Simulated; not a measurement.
**Geometry relaxation, with input and output: HfSc$_{3}$Al$_{12}$ (part 1 of 2)**

- system: HfSc$_{3}$Al$_{12}$ (16 atoms in the cell)
- method: DFT PBEsol, scalar-relativistic, plane waves, PAW, no spin polarisation

The structure was built on a prototype by a generator; it need not be a known phase.

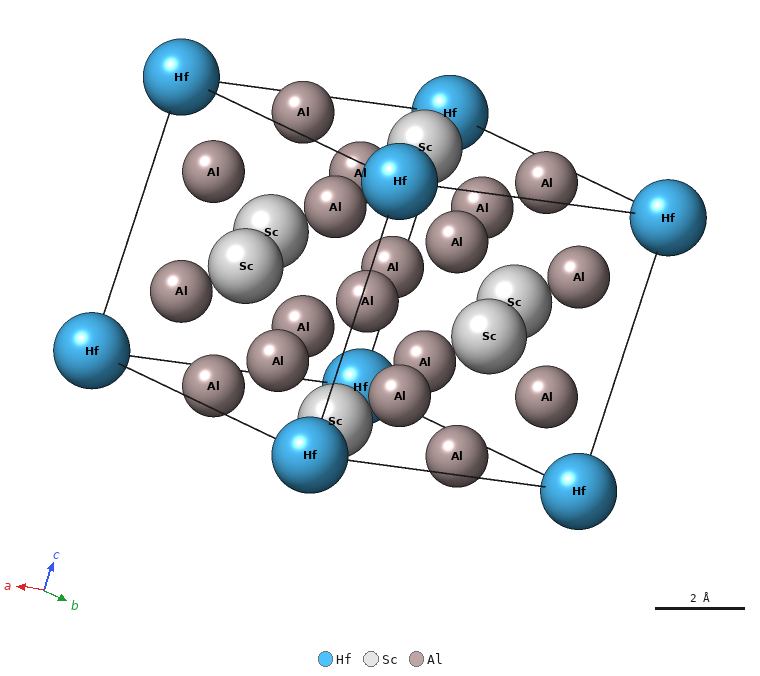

*The input geometry (spheres-only view of the cell of the calculation, seen at an oblique angle).*

### Input file
```yaml
crystal:
  lattice:
    - [-4.08070988, 4.08070988, 4.08070988]
    - [4.08070988, -4.08070988, 4.08070988]
    - [4.08070988, 4.08070988, -4.08070988]
  atoms:
    - { symbol: Hf, position: [0.0, 0.0, 0.0] }
    - { symbol: Sc, position: [0.5, 0.5, 0.0] }
    - { symbol: Sc, position: [0.5, 0.0, 0.5] }
    - { symbol: Sc, position: [0.0, 0.5, 0.5] }
    - { symbol: Al, position: [0.25, 0.5, 0.25] }
    - { symbol: Al, position: [0.75, 0.0, 0.25] }
    - { symbol: Al, position: [0.75, 0.5, 0.75] }
    - { symbol: Al, position: [0.25, 0.0, 0.75] }
    - { symbol: Al, position: [0.5, 0.25, 0.25] }
    - { symbol: Al, position: [0.0, 0.75, 0.25] }
    - { symbol: Al, position: [0.0, 0.25, 0.75] }
    - { symbol: Al, position: [0.5, 0.75, 0.75] }
    - { symbol: Al, position: [0.25, 0.25, 0.5] }
    - { symbol: Al, position: [0.75, 0.75, 0.5] }
    - { symbol: Al, position: [0.75, 0.25, 0.0] }
    - { symbol: Al, position: [0.25, 0.75, 0.0] }
basis:
  ecutwfc: 420
kpoints:
  mp_grid: { grid: [6, 6, 6] }
hamiltonian:
  xc: pbesol
scf:
  occupations: { method: gaussian, width: 0.1 }
output:
  forces: true
  stress: true
  eigenvalues: true
  write_density: true
  write_potential: true
  elf: true
  volumetric_format: npy
relax:
  adjacent_minimum: "off"
  f_tol: 0.005
  max_steps: 80
  cell: { stress_tol: 0.05 }
```

Run on 4 threads of Arm Neoverse V1, 24 GiB of memory available, shared host.

Launched with:
```bash
dft run input.yaml --threads 4 --pin off --max-ram 10240MiB --backend cpu --events-out ev --progress --plain --runs-dir out
```

### Log
```
Engine: dft, aarch64-unknown-linux-gnu
Pseudopotentials: kind: paw
Pseudopotential: Hf, paw, valence charge 26, recommended cutoff 420 eV (normal), Hf.paw
Pseudopotential: Sc, paw, valence charge 11, recommended cutoff 420 eV (normal), Sc.paw
Pseudopotential: Al, paw, valence charge 3, recommended cutoff 420 eV (normal), Al.paw
Functional definition: PBEsol
  exchange = pbesol_x
  correlation = pbesol_c
Crystal: 16 atoms, lattice volume = 271.811 Å³
Basis set: ecut = 420 eV, 5281 PW (Γ), exchange–correlation on 96×96×96 points (8 copies of the dense FFT grid, shifted against one another)
Bands: 64, of which v1, the nominal top of the filled ones, is band 48 counted from 1 (47 counted from 0)
Symmetry: 48 space group operations
Space group: Im-3m (ITA 229), of the structure as read, at distance tolerance 6.5e-5 Å
k-points: 16 of 216
Non-local potential: Hf, projectors of the file, l = 0: 3, l = 1: 2, l = 2: 2, l = 3: 3
Non-local potential: Sc, projectors of the file, l = 0: 3, l = 1: 2, l = 2: 3, l = 3: 1
Non-local potential: Al, projectors of the file, l = 0: 2, l = 1: 2, l = 2: 1
PAW form: soft (Blöchl's): semilocal exchange-correlation on the pseudo side does not see the compensation charge
PAW frozen core: Hf, regenerated for the run's functional, and the local potential with it (the file was generated under x = pbe(κ = 0.804, μ = 0.2195149727645171), c = pbe(β = 0.06672455060314922))
PAW frozen core: Sc, regenerated for the run's functional, and the local potential with it (the file was generated under x = pbe(κ = 0.804, μ = 0.2195149727645171), c = pbe(β = 0.06672455060314922))
PAW frozen core: Al, regenerated for the run's functional, and the local potential with it (the file was generated under x = pbe(κ = 0.804, μ = 0.2195149727645171), c = pbe(β = 0.06672455060314922))
PAW one-centre angular grid: Hf, 590 points (default); XC on 64 Gauss nodes
PAW one-centre angular grid: Sc, 590 points (default); XC on 64 Gauss nodes
PAW one-centre angular grid: Al, 110 points (default); XC on 64 Gauss nodes
Initial density: superposition of atomic densities (neutral atoms: chi_scale 0, normalization atom), corrected by the library's trained network
Initial wavefunctions: pseudopotential atomic-orbital guess
Functional: x = pbesol(κ = 0.804, μ = 0.12345679012345678), c = pbesol(β = 0.046)
SCF iter   1: F=—  HF=-28234.103767 eV  |F-HF|=—  |Δ(HF+E_count)|=         —  Δρ=3.99e-3  dr2=1.35e-1  ethr=1.77e-3  ⟨swp⟩=7.9  Hψ=4365  notcnv=0
preconditioner: auto → Kerker (q_TF=auto, 2.290 Å⁻¹)  [metal: Δε(μ)=0.006 eV  Ē_g=7.477 eV  σ=0.100 eV  W_gap=0.03  n_scr=54 (ndim 8)  ℏωp=17.9 eV  f_vac=0.000  D(μ)=5.16/eV (n_scr^D=18)]
SCF iter   2: F=—  HF=-28234.088174 eV  |F-HF|=—  |Δ(HF+E_count)|=   1.56e-2  Δρ=2.33e-3  dr2=4.09e-2  ethr=1.42e-4  ⟨swp⟩=1.1  Hψ=1185  notcnv=0
SCF iter   3: F=—  HF=-28234.080127 eV  |F-HF|=—  |Δ(HF+E_count)|=   8.05e-3  Δρ=4.09e-4  dr2=8.67e-4  ethr=4.31e-5  ⟨swp⟩=2.0  Hψ=1396  notcnv=0
SCF iter   4: F=—  HF=-28234.079396 eV  |F-HF|=—  |Δ(HF+E_count)|=   7.31e-4  Δρ=2.74e-4  dr2=4.37e-4  ethr=9.13e-7  ⟨swp⟩=2.0  Hψ=1657  notcnv=0
SCF iter   5: F=—  HF=-28234.079297 eV  |F-HF|=—  |Δ(HF+E_count)|=   9.90e-5  Δρ=7.15e-5  dr2=1.60e-5  ethr=4.60e-7  ⟨swp⟩=2.0  Hψ=1390  notcnv=0
SCF iter   6: F=—  HF=-28234.079222 eV  |F-HF|=—  |Δ(HF+E_count)|=   7.52e-5  Δρ=2.20e-5  dr2=1.89e-6  ethr=1.68e-8  ⟨swp⟩=3.0  Hψ=1728  notcnv=0
SCF iter   7: F=—  HF=-28234.079222 eV  |F-HF|=—  |Δ(HF+E_count)|=   2.69e-8  Δρ=5.86e-6  dr2=9.14e-8  ethr=1.05e-10  ⟨swp⟩=12.4  Hψ=7156  notcnv=0
SCF iter   8: F=-28234.079221 eV  HF=-28234.079221 eV  |F-HF|=2.40e-10  |Δ(HF+E_count)|=   5.21e-8  Δρ=9.56e-7  dr2=2.50e-9  ethr=9.62e-11  ⟨swp⟩=8.0  Hψ=5212  notcnv=0
SCF 1 converged in 8 iterations: F = -28234.079221 eV  dr2 = 2.50e-9
  greatest PAW one-centre occupation: 0.998 electrons in one spin orbital (limit 2), on the Hf atom at site 0 (counted from 0), in its partial waves of l = 3
relax step   1: F+E_penalty+E_count = -28234.07922146 eV  Δ(F+E_penalty+E_count) = +0.000e0 eV  max|allowed force component| = 5.875e-3 eV/Å  Δτ_max = 0.0000 Å  P = -1.133 GPa  Ω = 271.811 Å³  (8 SCF iters, dr2 threshold 1.00e-7 eV, accepted)
Crystal: 16 atoms, lattice volume = 265.554 Å³
Basis set: ecut = 420 eV, 5233 PW (Γ), exchange–correlation on 96×96×96 points (8 copies of the dense FFT grid, shifted against one another)
Initial density: handed on by an earlier stage of this run
Initial wavefunctions: those handed on with the density
iter 1 solved again at ethr=6.08e-6 eV; its pass at ethr=3.10e-3 eV (dr2=5.78e-3 eV) is discarded
SCF iter   1: F=—  HF=-28234.084856 eV  |F-HF|=—  |Δ(HF+E_count)|=         —  Δρ=1.00e-3  dr2=6.79e-3  ethr=6.08e-6  ⟨swp⟩=2.0  Hψ=4712  notcnv=0
preconditioner: auto → Kerker (q_TF=auto, 2.299 Å⁻¹)  [metal: Δε(μ)=0.020 eV  Ē_g=7.506 eV  σ=0.100 eV  W_gap=0.11  n_scr=54 (ndim 8)  ℏωp=18.1 eV  f_vac=0.000  D(μ)=4.80/eV (n_scr^D=18)]
SCF iter   2: F=—  HF=-28234.083371 eV  |F-HF|=—  |Δ(HF+E_count)|=   1.48e-3  Δρ=5.70e-4  dr2=2.32e-3  ethr=6.08e-6  ⟨swp⟩=1.7  Hψ=1048  notcnv=0
SCF iter   3: F=—  HF=-28234.082588 eV  |F-HF|=—  |Δ(HF+E_count)|=   7.83e-4  Δρ=1.09e-4  dr2=4.10e-5  ethr=2.45e-6  ⟨swp⟩=2.0  Hψ=1356  notcnv=0
SCF iter   4: F=—  HF=-28234.082594 eV  |F-HF|=—  |Δ(HF+E_count)|=   5.91e-6  Δρ=6.46e-5  dr2=1.01e-5  ethr=4.32e-8  ⟨swp⟩=2.0  Hψ=1773  notcnv=0
iter 5 did not close the SCF: its close was put off for the readings that it lacked (scf_convergence_deferred on its scf_iter line)
SCF iter   5: F=-28234.082578 eV  HF=-28234.082579 eV  |F-HF|=6.00e-7  |Δ(HF+E_count)|=   1.52e-5  Δρ=2.02e-5  dr2=1.06e-6  ethr=1.06e-8  ⟨swp⟩=2.0  Hψ=1767  notcnv=0
SCF iter   6: F=-28234.082578 eV  HF=-28234.082578 eV  |F-HF|=7.69e-9  |Δ(HF+E_count)|=   3.79e-7  Δρ=2.53e-6  dr2=1.77e-8  ethr=1.11e-9  ⟨swp⟩=8.0  Hψ=6279  notcnv=0
SCF 2 converged in 6 iterations: F = -28234.082578 eV  dr2 = 1.77e-8
relax step   2: F+E_penalty+E_count = -28234.08257816 eV  Δ(F+E_penalty+E_count) = -3.357e-3 eV  max|allowed force component| = 1.746e-3 eV/Å  Δτ_max = 0.0016 Å  P = +1.115 GPa  Ω = 265.554 Å³  energy of the carried Pulay correction = +2.050e-3 eV  (6 SCF iters, dr2 threshold 1.60e-6 eV, accepted)
Crystal: 16 atoms, lattice volume = 268.617 Å³
iter 1 solved again at ethr=1.63e-6 eV; its pass at ethr=3.10e-3 eV (dr2=1.54e-3 eV) is discarded
SCF iter   1: F=—  HF=-28234.092436 eV  |F-HF|=—  |Δ(HF+E_count)|=         —  Δρ=4.95e-4  dr2=1.67e-3  ethr=1.63e-6  ⟨swp⟩=2.0  Hψ=4774  notcnv=0
preconditioner: auto → Kerker (q_TF=auto, 2.294 Å⁻¹)  [metal: Δε(μ)=0.017 eV  Ē_g=7.491 eV  σ=0.100 eV  W_gap=0.09  n_scr=54 (ndim 8)  ℏωp=18.0 eV  f_vac=0.000  D(μ)=4.92/eV (n_scr^D=18)]
SCF iter   2: F=—  HF=-28234.092067 eV  |F-HF|=—  |Δ(HF+E_count)|=   3.69e-4  Δρ=2.80e-4  dr2=5.64e-4  ethr=1.63e-6  ⟨swp⟩=1.6  Hψ=1047  notcnv=0
SCF iter   3: F=—  HF=-28234.091936 eV  |F-HF|=—  |Δ(HF+E_count)|=   1.31e-4  Δρ=5.52e-5  dr2=1.14e-5  ethr=5.93e-7  ⟨swp⟩=2.0  Hψ=1360  notcnv=0
SCF iter   4: F=—  HF=-28234.091933 eV  |F-HF|=—  |Δ(HF+E_count)|=   2.73e-6  Δρ=3.29e-5  dr2=2.68e-6  ethr=1.20e-8  ⟨swp⟩=2.0  Hψ=1776  notcnv=0
iter 5 did not close the SCF: its close was put off for the readings that it lacked (scf_convergence_deferred on its scf_iter line)
SCF iter   5: F=-28234.091928 eV  HF=-28234.091929 eV  |F-HF|=1.71e-7  |Δ(HF+E_count)|=   4.11e-6  Δρ=1.03e-5  dr2=2.98e-7  ethr=2.82e-9  ⟨swp⟩=2.0  Hψ=1767  notcnv=0
SCF iter   6: F=-28234.091929 eV  HF=-28234.091929 eV  |F-HF|=1.54e-8  |Δ(HF+E_count)|=   1.07e-7  Δρ=1.99e-6  dr2=8.29e-9  ethr=3.14e-10  ⟨swp⟩=6.8  Hψ=6067  notcnv=0
SCF 3 converged in 6 iterations: F = -28234.091929 eV  dr2 = 8.29e-9
relax step   3: F+E_penalty+E_count = -28234.09192855 eV  Δ(F+E_penalty+E_count) = -9.350e-3 eV  max|allowed force component| = 1.543e-4 eV/Å  Δτ_max = 0.0003 Å  P = -0.020 GPa  Ω = 268.617 Å³  energy of the carried Pulay correction = +1.041e-3 eV  (6 SCF iters, dr2 threshold 1.60e-6 eV, accepted)
Initial wavefunctions: pseudopotential atomic-orbital guess (no wavefunctions were taken with the density)
iter 1 solved again at ethr=3.07e-7 eV; its pass at ethr=3.10e-3 eV (dr2=2.92e-4 eV) is discarded
SCF iter   1: F=—  HF=-28234.090988 eV  |F-HF|=—  |Δ(HF+E_count)|=         —  Δρ=1.11e-5  dr2=4.27e-8  ethr=3.07e-7  ⟨swp⟩=3.2  Hψ=6720  notcnv=0
eigensolver tolerance schedule: the retry pair's looser diagonalisation over-reported the residual by 6830.86 of it (diagonalisation noise at 2.10 of the residual, at the tolerance the schedule requests for it); recorded, not acted on — ethr = c·dr2/N_el stays at c = 1.0e-1
preconditioner: auto → Kerker (q_TF=auto, 2.294 Å⁻¹)  [metal: Δε(μ)=0.007 eV  Ē_g=7.484 eV  σ=0.100 eV  W_gap=0.04  n_scr=54 (ndim 8)  ℏωp=18.0 eV  f_vac=0.000  D(μ)=4.93/eV (n_scr^D=18)]
SCF iter   2: F=—  HF=-28234.090946 eV  |F-HF|=—  |Δ(HF+E_count)|=   4.16e-5  Δρ=6.05e-6  dr2=2.19e-8  ethr=4.50e-11  ⟨swp⟩=2.8  Hψ=1830  notcnv=0
SCF iter   3: F=—  HF=-28234.090946 eV  |F-HF|=—  |Δ(HF+E_count)|=   1.02e-8  Δρ=3.34e-6  dr2=4.82e-9  ethr=2.31e-11  ⟨swp⟩=2.0  Hψ=1630  notcnv=0
SCF iter   4: F=—  HF=-28234.090946 eV  |F-HF|=—  |Δ(HF+E_count)|=   5.32e-9  Δρ=1.44e-6  dr2=8.82e-10  ethr=5.07e-12  ⟨swp⟩=2.0  Hψ=1527  notcnv=0
iter 5 did not close the SCF: its close was put off for the readings that it lacked (scf_convergence_deferred on its scf_iter line)
SCF iter   5: F=-28234.090946 eV  HF=-28234.090946 eV  |F-HF|=6.55e-11  |Δ(HF+E_count)|=   1.26e-9  Δρ=3.56e-7  dr2=7.60e-11  ethr=1.00e-12  ⟨swp⟩=2.8  Hψ=1771  notcnv=0
SCF iter   6: F=-28234.090946 eV  HF=-28234.090946 eV  |F-HF|=1.46e-11  |Δ(HF+E_count)|=  8.00e-11  Δρ=4.78e-8  dr2=2.48e-12  ethr=1.00e-12  ⟨swp⟩=5.6  Hψ=4344  notcnv=0
SCF 4 converged in 6 iterations: F = -28234.090946 eV  dr2 = 2.48e-12
relax step   4: F+E_penalty+E_count = -28234.09094596 eV  Δ(F+E_penalty+E_count) = +9.826e-4 eV  max|allowed force component| = 1.535e-4 eV/Å  Δτ_max = 0.0000 Å  P = -0.026 GPa  Ω = 268.617 Å³  stress off target by 2.61e-2 GPa  SCF on the basis re-selected at this cell (its energy is not comparable with the rows above)  (6 SCF iters)
```

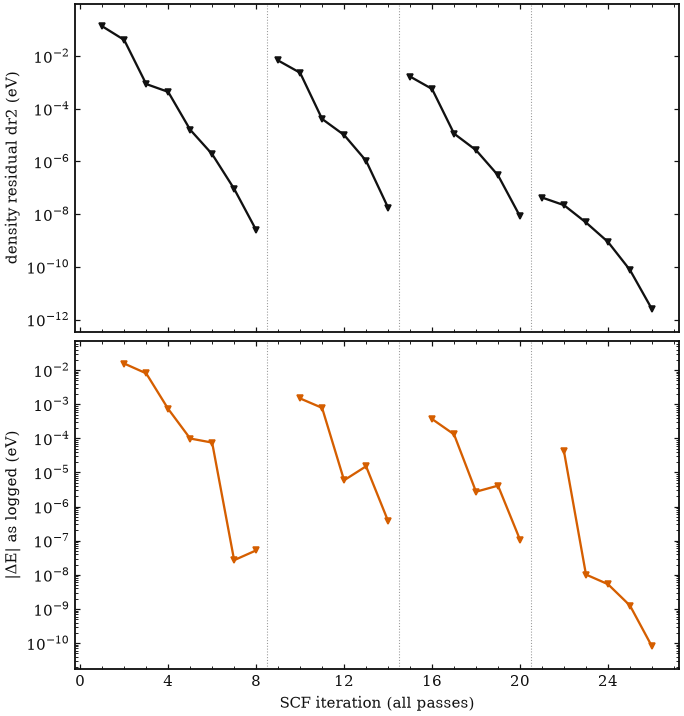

*Convergence of the self-consistent field: density residual dr2 and size of the energy change against the SCF iteration. The dotted lines part the SCF passes of the relaxation: geometry steps, rejected trials and re-solves on a re-selected basis.*

The passes take 8, 6, 6 and 6 iterations.

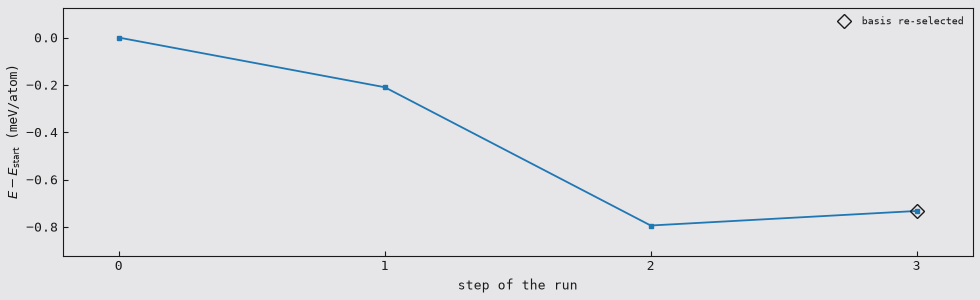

*Progress of the relaxation, step by step (the first geometry is step 0 here and step 1 in the log).*

The atoms keep their places relative to the cell (all moves are under 0.005 Å). After 2 geometry steps the energy has fallen by 0.8 meV per atom. Largest force component: 0.0059 eV/Å at the start, 0.00015 eV/Å at the end. The pressure goes from −1.13 to −0.03 GPa. A last SCF at the same geometry on a re-selected plane-wave basis shifts the energy by +0.1 meV per atom.

```
basis re-selected at this cell: Δ(F+E_penalty+E_count) = +9.826e-4 eV, ΔP = -0.006 GPa vs the last step (what re-selecting the basis moved, of the pressure what is left beyond the Pulay correction that the steps carried, after the strain that the cell walked since its last selection, with what the two solves' SCF thresholds leave and, on support functions, any second-order correction that the steps lacked; it is no measure of the basis error at this ecutwfc). This SCF's stress stands 2.61e-2 GPa from its target on what of the cell is left free (relax.cell.stress_tol is 5.00e-2 GPa) and its largest allowed force component is 1.53e-4 eV/Å (relax.f_tol is 5.00e-3 eV/Å): within both
SCF converged after 6 iterations
Free energy (F): -28234.090946 eV
Harris-Foulkes:  -28234.090946 eV  (|F-HF|=1.46e-11)
Internal energy: -28234.066290 eV  (E = F + TS)
E sigma→0 (E₀):  -28234.078618 eV
Entropy (-TS):   -0.024656 eV (-1.541 meV/atom)
Fermi energy:    10.224714 eV
--- Per-component energies (eV) ---
  E_band       = -485.018349
  E_kinetic    = 1499.594075
  E_local      = -10955.416576  (includes V_loc(G=0)·N_el)
  E_nonlocal   = -858.446872
  E_hartree    = 4908.349441
  E_xc         = -1088.047790
  E_vxc        = -1011.631647  (∫ρ·V_xc dr)
  E_paw        = -15063.541392  (= ΣΔE_a)
  E_vpaw       = 1024.183731  (= ΣTr[D̂ρ^β])
  E_aug_tail   = -0.000004  (compensation charges beyond the density's cutoff)
  E_ewald      = -6678.425007
  E_core_change = 1.867835  (= ΣΔE_core)
  E_smearing   = -0.024656  (= −TS)
  E_closure    = 0.000000  (closes the sum)
  Σ components = -28234.090946   (vs F -28234.090946, Δ=0.00e0)
--- Forces (eV/Å), atoms counted from 1 ---
  atom   1  Hf    -0.00000000     0.00000000     0.00000000
  atom   2  Sc     0.00000000    -0.00000000     0.00000000
  atom   3  Sc     0.00000000    -0.00000000     0.00000000
  atom   4  Sc     0.00000000    -0.00000000    -0.00000000
  atom   5  Al     0.00015348     0.00000000     0.00015348
  atom   6  Al     0.00015348     0.00000000    -0.00015348
  atom   7  Al    -0.00015348    -0.00000000    -0.00015348
  atom   8  Al    -0.00015348    -0.00000000     0.00015348
  atom   9  Al    -0.00000000     0.00015348     0.00015348
  atom  10  Al    -0.00000000     0.00015348    -0.00015348
  atom  11  Al     0.00000000    -0.00015348     0.00015348
  atom  12  Al     0.00000000    -0.00015348    -0.00015348
  atom  13  Al     0.00015348     0.00015348     0.00000000
  atom  14  Al    -0.00015348    -0.00015348    -0.00000000
  atom  15  Al     0.00015348    -0.00015348    -0.00000000
  atom  16  Al    -0.00015348     0.00015348     0.00000000
  max |Σ_I F_I| component: 2.41e-18 eV/Å
```

Cost: the PBEsol cell relaxation behind this (16 atoms in its input) needed 26 s of wall time on 4 threads of Arm Neoverse V1. The machine was shared with other jobs. The program was a development build.
